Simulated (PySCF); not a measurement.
# C$_{4}$H$_{6}$ClFO (SMILES CO/C(=C/Cl)CF): what the fields show

```xyz
13

C    -1.8887    0.0209   -0.0951
O    -0.7847    0.8511   -0.4048
C     0.4712    0.4120   -0.1125
C     1.4384    1.3335   -0.0997
Cl    3.0976    0.9792    0.1449
C     0.7344   -1.0526    0.1161
F     0.1382   -1.5064    1.2727
H    -2.7669    0.6040   -0.3661
H    -1.9259   -0.2200    0.9696
H    -1.8795   -0.9051   -0.6765
H     1.2220    2.3717   -0.2876
H     0.3325   -1.6605   -0.7029
H     1.8070   -1.2275    0.2242
```

Geometry: GFN2-xTB.

Method: PBE0/pcSseg-1, SCF density, gas phase, non-relativistic (PySCF 2.14.0).

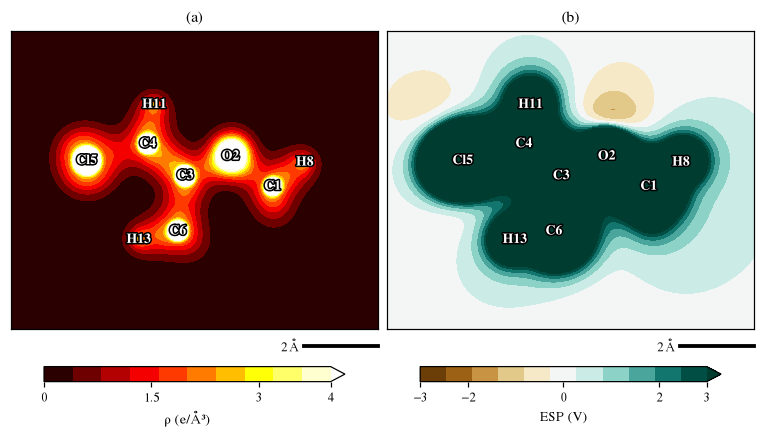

Figure 1. (a) total electron density; (b) electrostatic potential on the plane of atoms C3, C6 and H13.

### What does the map show?

- The plane passes through C, O, Cl and H nuclei.
- C–C (1.34 Å): ρ is about 2.3 e/Å³ halfway.
- C–O (1.36 Å): ρ is about 2.3 e/Å³ halfway, with its minimum of 2 e/Å³ about 0.5 Å from C.
- C–Cl (1.71 Å): ρ is about 1.5 e/Å³ halfway.
- C–H (1.08 Å): ρ is about 2.1 e/Å³ halfway.
- C–O (1.42 Å): ρ at the midpoint is about 2 e/Å³, with its minimum of 1.7 e/Å³ about 0.5 Å from C.
- In this plane, outside the dense part of the molecule, the potential is most negative (−1.4 V) near O2.

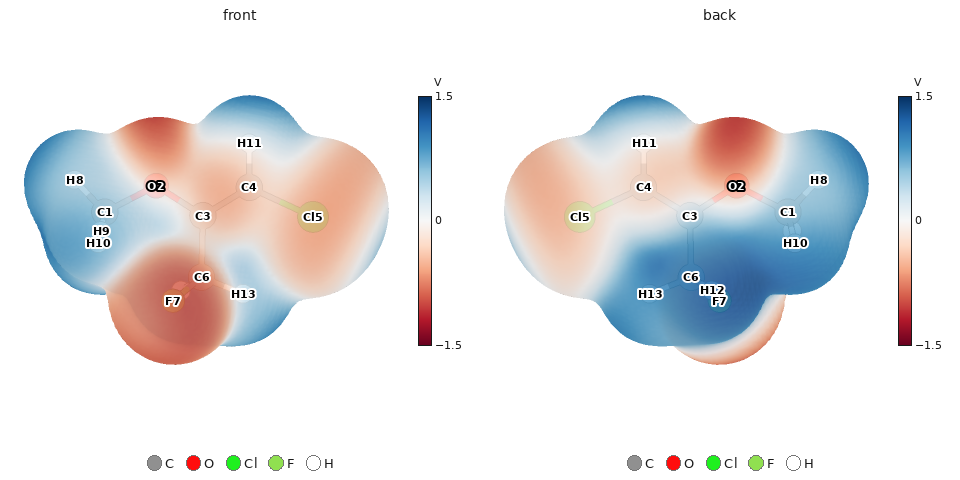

Figure 2. The electrostatic potential painted on the density surface at 0.002 e/bohr³, seen from the front and from behind; red is negative and blue positive.

### Describe the electrostatic potential map.

The most negative region (about −1.0 V) lies over O2, the most positive (about +1.2 V) over H10 and H12. Cl5 shows a σ-hole: about +0.5 V at the tip opposite its bond, against about −0.2 V on its flanks.

### What dipole moment does the calculation give?

Its dipole moment is 2.01 D.

Cost: the PBE0/pcSseg-1 NMR shielding run behind this (13 atoms in its input) took 42 s of wall time on one thread of Arm Neoverse N1, with a peak memory of 0.72 GiB. The host was shared, so the time is rough.
